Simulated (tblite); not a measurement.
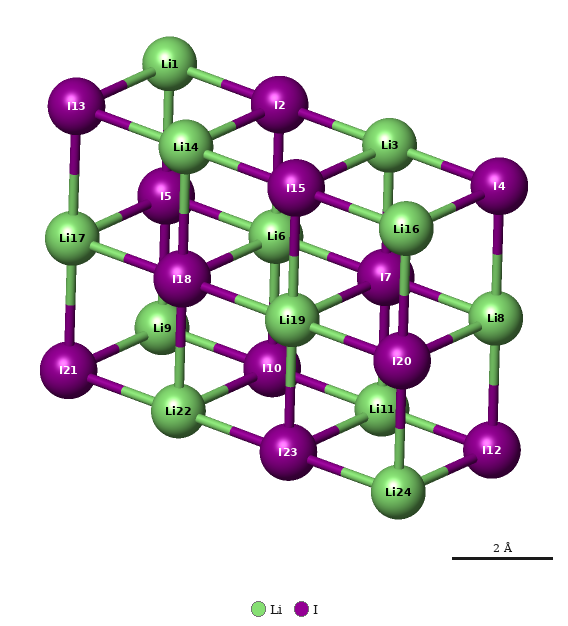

Fig. 1: The input geometry (ball-and-stick view, seen at a tilt; atoms are numbered from 1 in the order of the input). Sticks mark near contacts. Bond lengths as drawn: I–Li 2.91 to 2.92 Å.

## Geometry relaxation of Li12I12 (part 1 of 3)

The run: geometry relaxation of Li12I12 (2x3x4 LiI rock-salt block). Method and program: GFN1-xTB geometry optimisation, gas phase (tblite 0.8.0).

## Input file
```
{"job": {"kind": "relax", "xc": "GFN1-xTB", "basis": "xTB"}, "charge": 0, "multiplicity": 1}
Li    -1.452500    -2.916700    -4.373900
I     -1.460600    -2.912300    -1.464300
Li    -1.452200    -2.917200     1.458400
I     -1.458100    -2.910500     4.366100
I     -1.458400    -0.001200    -4.368900
Li    -1.460700    -0.000500    -1.460000
I     -1.457300     0.001700     1.454100
Li    -1.454000     0.002700     4.373800
Li    -1.454700     2.912700    -4.372700
I     -1.460200     2.914000    -1.455800
Li    -1.459500     2.913600     1.455300
I     -1.459900     2.912800     4.372300
I      1.454000    -2.914200    -4.367300
Li     1.459600    -2.915500    -1.460100
I      1.455200    -2.909800     1.457600
Li     1.455500    -2.914300     4.378600
Li     1.457800     0.001900    -4.371400
I      1.456300    -0.003400    -1.458400
Li     1.456800     0.001800     1.459900
I      1.460200     0.000900     4.375000
I      1.455100     2.918600    -4.370800
Li     1.456500     2.916300    -1.457600
I      1.460800     2.919400     1.464000
Li     1.453200     2.910500     4.370800
```

The first line tells a small driver script what to run in tblite; the rest is the geometry in Å.

Launched with:
```bash
OMP_NUM_THREADS=2 python <driver script> task.json out
```

## What the program printed
```
step      E/eV     max force
  0   -1443.49398    1.039
  1   -1443.58919    1.015
  2   -1444.63137    0.677
  3   -1445.23356    0.364
  4   -1445.43552    0.692
  5   -1445.49396    0.676
  6   -1445.78322    0.313
  7   -1445.83352    0.241
  8   -1445.86850    0.257
  9   -1445.88978    0.272
 10   -1445.91515    0.265
 11   -1445.95668    0.230
 12   -1445.99694    0.142
 13   -1446.01469    0.154
 14   -1446.01874    0.157
 15   -1446.02315    0.153
 16   -1446.03241    0.134
 17   -1446.04803    0.091
 18   -1446.06340    0.120
 19   -1446.07024    0.117
 20   -1446.07336    0.100
 21   -1446.07588    0.085
 22   -1446.08006    0.075
 23   -1446.08559    0.080
 24   -1446.08947    0.084
 25   -1446.09107    0.083
 26   -1446.09207    0.072
 27   -1446.09364    0.052
 28   -1446.09585    0.038
 29   -1446.09774    0.050
 30   -1446.09856    0.051
 31   -1446.09890    0.044
 32   -1446.09926    0.034
 33   -1446.09982    0.020
```

## Trajectory as extended XYZ (Å, eV, eV/Å), 24 frames, from step=0 to step=33
```
24
Properties=species:S:1:pos:R:3:forces:R:3 step=0 energy=-1443.49398
Li   -1.4525   -2.9167   -4.3739    0.6250   0.5650   0.5860
I    -1.4606   -2.9123   -1.4643   -0.2890  -0.2490   0.0290
Li   -1.4522   -2.9172    1.4584    0.2580   0.3120   0.0300
I    -1.4581   -2.9105    4.3661    0.1280   0.0280  -0.0220
I    -1.4584   -0.0012   -4.3689   -0.3630   0.0070  -0.2500
Li   -1.4607   -0.0005   -1.4600    0.1120   0.0000   0.0480
I    -1.4573    0.0017    1.4541   -0.4430  -0.0030  -0.1100
Li   -1.4540    0.0027    4.3738    0.2640   0.0010  -0.3280
Li   -1.4547    2.9127   -4.3727    0.6300  -0.5650   0.5880
I    -1.4602    2.9140   -1.4558   -0.2860   0.2460   0.0080
Li   -1.4595    2.9136    1.4553    0.2690  -0.3050   0.0450
I    -1.4599    2.9128    4.3723    0.1260  -0.0340  -0.0350
I     1.4540   -2.9142   -4.3673   -0.1150   0.0290   0.0210
Li    1.4596   -2.9155   -1.4601   -0.2720   0.3070  -0.0340
I     1.4552   -2.9098    1.4576    0.3010  -0.2510  -0.0110
Li    1.4555   -2.9143    4.3786   -0.6340   0.5710  -0.5940
Li    1.4578    0.0019   -4.3714   -0.2710   0.0020   0.3240
I     1.4563   -0.0034   -1.4584    0.4480   0.0190   0.1220
Li    1.4568    0.0018    1.4599   -0.1110   0.0050  -0.0470
I     1.4602    0.0009    4.3750    0.3620  -0.0080   0.2370
I     1.4551    2.9186   -4.3708   -0.1250  -0.0380   0.0350
Li    1.4565    2.9163   -1.4576   -0.2690  -0.3110  -0.0350
I     1.4608    2.9194    1.4640    0.2840   0.2320  -0.0280
Li    1.4532    2.9105    4.3708   -0.6290  -0.5590  -0.5820
24
Properties=species:S:1:pos:R:3:forces:R:3 step=1 energy=-1443.58919
Li   -1.4436   -2.9087   -4.3655    0.6090   0.5530   0.5740
I    -1.4648   -2.9159   -1.4639   -0.2800  -0.2360   0.0380
Li   -1.4485   -2.9127    1.4588    0.2550   0.3040   0.0280
I    -1.4563   -2.9101    4.3658    0.1180   0.0300  -0.0230
I    -1.4635   -0.0010   -4.3725   -0.3530   0.0070  -0.2340
Li   -1.4591   -0.0005   -1.4593    0.1130   0.0000   0.0420
I    -1.4636    0.0017    1.4525   -0.4250  -0.0030  -0.1110
Li   -1.4502    0.0027    4.3691    0.2630   0.0010  -0.3220
Li   -1.4457    2.9047   -4.3643    0.6140  -0.5530   0.5760
I    -1.4643    2.9175   -1.4557   -0.2770   0.2330   0.0170
Li   -1.4556    2.9092    1.4560    0.2660  -0.2980   0.0420
I    -1.4581    2.9123    4.3718    0.1170  -0.0350  -0.0360
I     1.4524   -2.9138   -4.3670   -0.1060   0.0310   0.0220
Li    1.4557   -2.9111   -1.4606   -0.2690   0.2990  -0.0320
I     1.4595   -2.9134    1.4574    0.2910  -0.2380  -0.0200
Li    1.4464   -2.9062    4.3701   -0.6180   0.5580  -0.5810
Li    1.4539    0.0019   -4.3668   -0.2700   0.0010   0.3180
I     1.4627   -0.0032   -1.4567    0.4300   0.0180   0.1220
Li    1.4552    0.0018    1.4592   -0.1120   0.0050  -0.0410
I     1.4654    0.0007    4.3783    0.3520  -0.0070   0.2230
I     1.4533    2.9180   -4.3703   -0.1160  -0.0390   0.0350
Li    1.4527    2.9118   -1.4581   -0.2660  -0.3030  -0.0330
I     1.4649    2.9227    1.4636    0.2750   0.2210  -0.0370
Li    1.4442    2.9025    4.3625   -0.6130  -0.5470  -0.5690
24
Properties=species:S:1:pos:R:3:forces:R:3 step=2 energy=-1444.63137
Li   -1.3237   -2.7997   -4.2525    0.3670   0.3910   0.4070
I    -1.5199   -2.9624   -1.4564   -0.1650  -0.0890   0.1620
Li   -1.3982   -2.8529    1.4644    0.2230   0.1960   0.0020
I    -1.4330   -2.9042    4.3613   -0.0540   0.0460  -0.0290
I    -1.5330    0.0003   -4.4186   -0.2380  -0.0030  -0.0610
Li   -1.4368   -0.0005   -1.4510    0.1030   0.0000  -0.0310
I    -1.5474    0.0010    1.4308   -0.2210  -0.0040  -0.1170
Li   -1.3984    0.0028    4.3058    0.2440  -0.0020  -0.2380
Li   -1.3248    2.7957   -4.2508    0.3680  -0.3860   0.4080
I    -1.5188    2.9635   -1.4523   -0.1670   0.0880   0.1540
Li   -1.4032    2.8506    1.4643    0.2290  -0.1910   0.0070
I    -1.4350    2.9054    4.3648   -0.0520  -0.0480  -0.0350
I     1.4315   -2.9077   -4.3628    0.0600   0.0500   0.0300
Li    1.4028   -2.8522   -1.4669   -0.2310   0.1950  -0.0020
I     1.5168   -2.9604    1.4535    0.1710  -0.0900  -0.1540
Li    1.3247   -2.7962    4.2557   -0.3710   0.3880  -0.4120
Li    1.4008    0.0022   -4.3040   -0.2490  -0.0010   0.2370
I     1.5474    0.0003   -1.4328    0.2210   0.0020   0.1220
Li    1.4331    0.0027    1.4512   -0.1010   0.0000   0.0300
I     1.5346   -0.0007    4.4222    0.2380   0.0010   0.0560
I     1.4306    2.9103   -4.3633    0.0580  -0.0510   0.0340
Li    1.4004    2.8521   -1.4646   -0.2280  -0.1920  -0.0030
I     1.5190    2.9662    1.4563    0.1640   0.0830  -0.1610
Li    1.3235    2.7948    4.2504   -0.3710  -0.3860  -0.4040
24
Properties=species:S:1:pos:R:3:forces:R:3 step=3 energy=-1445.23356
Li   -1.2046   -2.6902   -4.1389    0.0390   0.2490   0.2630
I    -1.5746   -3.0076   -1.4460   -0.0700   0.0260   0.2900
Li   -1.3468   -2.7931    1.4696    0.1950   0.0780  -0.0240
I    -1.4125   -2.8978    4.3565   -0.3450   0.0420  -0.0160
I    -1.6025    0.0014   -4.4628   -0.1650  -0.0130   0.0600
Li   -1.4140   -0.0005   -1.4440    0.0670   0.0010  -0.0890
I    -1.6298    0.0003    1.4080   -0.0730  -0.0020  -0.1310
Li   -1.3452    0.0029    4.2419    0.2230  -0.0050  -0.1500
Li   -1.2048    2.6864   -4.1368    0.0330  -0.2380   0.2600
I    -1.5729    3.0080   -1.4458   -0.0770  -0.0250   0.2990
Li   -1.3496    2.7921    1.4722    0.1960  -0.0760  -0.0290
I    -1.4148    2.8980    4.3575   -0.3360  -0.0410  -0.0150
I     1.4135   -2.9009   -4.3582    0.3360   0.0490   0.0210
Li    1.3488   -2.7933   -1.4727   -0.1960   0.0830   0.0290
I     1.5736   -3.0058    1.4465    0.0720   0.0260  -0.2960
Li    1.2039   -2.6859    4.1407   -0.0340   0.2360  -0.2660
Li    1.3461    0.0024   -4.2408   -0.2250  -0.0030   0.1510
I     1.6307    0.0036   -1.4079    0.0710  -0.0150   0.1280
Li    1.4105    0.0035    1.4444   -0.0630  -0.0040   0.0880
I     1.6040   -0.0020    4.4641    0.1660   0.0130  -0.0590
I     1.4107    2.9021   -4.3561    0.3480  -0.0430   0.0130
Li    1.3470    2.7925   -1.4706   -0.1950  -0.0720   0.0260
I     1.5728    3.0083    1.4460    0.0720  -0.0240  -0.2890
Li    1.2036    2.6866    4.1377   -0.0380  -0.2450  -0.2610
24
Properties=species:S:1:pos:R:3:forces:R:3 step=4 energy=-1445.43552
Li   -1.1021   -2.5910   -4.0359   -0.3240   0.1620   0.1880
I    -1.6231   -3.0459   -1.4311    0.0030   0.1050   0.3720
Li   -1.2987   -2.7404    1.4736    0.1690  -0.0310  -0.0450
I    -1.4028   -2.8915    4.3521   -0.6910   0.0120   0.0220
I    -1.6658    0.0021   -4.4997   -0.1270  -0.0210   0.1310
Li   -1.3932   -0.0004   -1.4396    0.0180   0.0020  -0.1250
I    -1.7024   -0.0003    1.3858    0.0190   0.0020  -0.1430
Li   -1.2949    0.0029    4.1840    0.1940  -0.0070  -0.0700
Li   -1.1017    2.5877   -4.0336   -0.3430  -0.1490   0.1810
I    -1.6210    3.0459   -1.4341   -0.0090  -0.1010   0.3960
Li   -1.2997    2.7404    1.4784    0.1660   0.0300  -0.0560
I    -1.4049    2.8909    4.3511   -0.6780  -0.0090   0.0270
I     1.4055   -2.8943   -4.3540    0.6600   0.0230  -0.0120
Li    1.2984   -2.7412   -1.4772   -0.1640  -0.0200   0.0520
I     1.6240   -3.0445    1.4344   -0.0020   0.1050  -0.3910
Li    1.1001   -2.5863    4.0364    0.3450   0.1440  -0.1890
Li    1.2947    0.0026   -4.1834   -0.1940  -0.0040   0.0730
I     1.7039    0.0061   -1.3840   -0.0240  -0.0320   0.1340
Li    1.3900    0.0042    1.4402   -0.0130  -0.0060   0.1250
I     1.6671   -0.0028    4.4992    0.1290   0.0240  -0.1270
I     1.4015    2.8943   -4.3497    0.6910  -0.0090  -0.0300
Li    1.2971    2.7401   -1.4753   -0.1660   0.0400   0.0480
I     1.6205    3.0441    1.4313    0.0020  -0.0970  -0.3720
Li    1.1004    2.5886    4.0355    0.3400  -0.1610  -0.1880
24
Properties=species:S:1:pos:R:3:forces:R:3 step=5 energy=-1445.49396
Li   -1.0865   -2.5685   -4.0123   -0.3310   0.1340   0.1780
I    -1.6328   -3.0521   -1.4224    0.0170   0.1150   0.3620
Li   -1.2864   -2.7302    1.4738    0.1580  -0.0520  -0.0400
I    -1.4115   -2.8901    4.3516   -0.6760   0.0180   0.0150
I    -1.6805    0.0019   -4.5052   -0.1190  -0.0200   0.1390
Li   -1.3887   -0.0004   -1.4406    0.0070   0.0020  -0.1250
I    -1.7168   -0.0004    1.3792    0.0370   0.0030  -0.1400
Li   -1.2819    0.0028    4.1713    0.1780  -0.0070  -0.0550
Li   -1.0862    2.5654   -4.0100   -0.3480  -0.1230   0.1700
I    -1.6309    3.0520   -1.4257    0.0050  -0.1110   0.3870
Li   -1.2871    2.7304    1.4788    0.1540   0.0500  -0.0520
I    -1.4135    2.8893    4.3503   -0.6650  -0.0140   0.0210
I     1.4141   -2.8926   -4.3533    0.6460   0.0290  -0.0060
Li    1.2857   -2.7310   -1.4773   -0.1520  -0.0400   0.0480
I     1.6341   -3.0508    1.4260   -0.0170   0.1140  -0.3820
Li    1.0846   -2.5640    4.0125    0.3500   0.1180  -0.1790
Li    1.2814    0.0025   -4.1708   -0.1780  -0.0040   0.0580
I     1.7184    0.0061   -1.3771   -0.0420  -0.0320   0.1300
Li    1.3857    0.0042    1.4413   -0.0030  -0.0060   0.1250
I     1.6818   -0.0026    4.5044    0.1210   0.0240  -0.1350
I     1.4103    2.8927   -4.3489    0.6750  -0.0160  -0.0230
Li    1.2846    2.7301   -1.4755   -0.1540   0.0600   0.0440
I     1.6302    3.0499    1.4227   -0.0120  -0.1060  -0.3610
Li    1.0850    2.5664    4.0120    0.3470  -0.1340  -0.1780
24
Properties=species:S:1:pos:R:3:forces:R:3 step=6 energy=-1445.78322
Li   -1.0198   -2.4401   -3.8743   -0.1100  -0.0790   0.1170
I    -1.6843   -3.0789   -1.3557    0.0930   0.1450   0.2100
Li   -1.2114   -2.6787    1.4725    0.0710  -0.1500   0.0180
I    -1.4950   -2.8810    4.3492   -0.2680   0.1250  -0.1030
I    -1.7669   -0.0001   -4.5271   -0.0820  -0.0040   0.1540
Li   -1.3645   -0.0002   -1.4531   -0.0500   0.0010  -0.0950
I    -1.7922   -0.0007    1.3353    0.1260   0.0060  -0.0950
Li   -1.2015    0.0018    4.0996    0.0480  -0.0060   0.0260
Li   -1.0212    2.4390   -3.8728   -0.1090   0.0800   0.1080
I    -1.6836    3.0787   -1.3591    0.0850  -0.1430   0.2310
Li   -1.2105    2.6798    1.4782    0.0630   0.1430   0.0030
I    -1.4953    2.8798    4.3465   -0.2730  -0.1160  -0.0920
I     1.4954   -2.8816   -4.3498    0.2640   0.1270   0.1060
Li    1.2089   -2.6784   -1.4754   -0.0620  -0.1400  -0.0080
I     1.6877   -3.0779    1.3597   -0.0970   0.1460  -0.2290
Li    1.0191   -2.4374    3.8730    0.1100  -0.0850  -0.1130
Li    1.1998    0.0021   -4.0993   -0.0450  -0.0030  -0.0230
I     1.7938    0.0044   -1.3328   -0.1320  -0.0230   0.0830
Li    1.3624    0.0041    1.4539    0.0540  -0.0050   0.0950
I     1.7682   -0.0002    4.5247    0.0830   0.0080  -0.1480
I     1.4943    2.8823   -4.3455    0.2680  -0.1210   0.0940
Li    1.2082    2.6800   -1.4744   -0.0650   0.1510  -0.0130
I     1.6815    3.0750    1.3562   -0.0880  -0.1350  -0.2120
Li    1.0197    2.4393    3.8750    0.1160   0.0790  -0.1150
```

Timing: the GFN1-xTB geometry optimisation behind this (24 atoms in its input) needed 1.5 s of wall time on 2 threads of Arm Neoverse V1, with a peak memory of 0.16 GiB. The host was shared with other jobs.
